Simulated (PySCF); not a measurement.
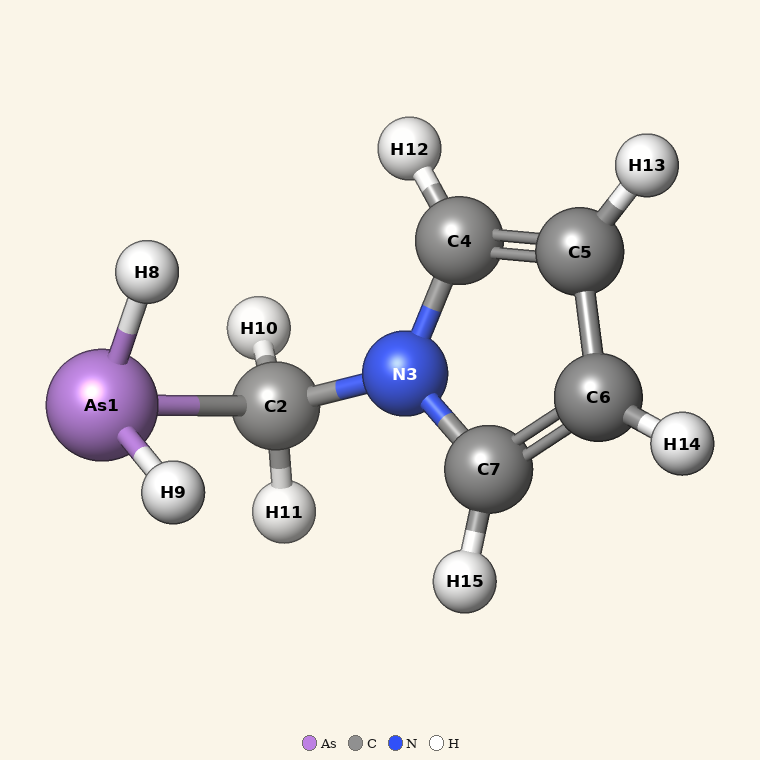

Computed geometry: GFN2-xTB optimisation. No frequency run is at hand to confirm it as a minimum. Properties computed with B3LYP/pcJ-1 (pcSseg-1 on As) indirect spin-spin coupling, non-relativistic, gas phase (PySCF 2.14.0). Isotopes: 13C, 1H, 15N.

Give the spin–spin coupling constants of these pairs, with the number of bonds between them: C2/N3, N3/C7, N3/C4, N3/H12, N3/H14, N3/H9, N3/H13.

```json
{"pair": "C2, N3", "bonds apart": "1", "J (Hz)": "−11.9"}
{"pair": "N3, C7", "bonds apart": "1", "J (Hz)": "−16.7"}
{"pair": "N3, C4", "bonds apart": "1", "J (Hz)": "−16.7"}
{"pair": "N3, H12", "bonds apart": "2", "J (Hz)": "−4.2"}
{"pair": "N3, H14", "bonds apart": "3", "J (Hz)": "−5.5"}
{"pair": "N3, H9", "bonds apart": "3", "J (Hz)": "−1.8"}
{"pair": "N3, H13", "bonds apart": "3", "J (Hz)": "−5.5"}
```

The geometry is semi-empirical. Around As such bond lengths and angles can be off by a tenth of an ångström or more and by several degrees, and values that hang on the shape move with them.

Cost: the PySCF run behind this (15 atoms in its input) took 2.4 min (wall time) on one thread of Intel Xeon at 2.7 GHz, with a peak memory of 1.2 GiB. The host was shared, so the time is rough.
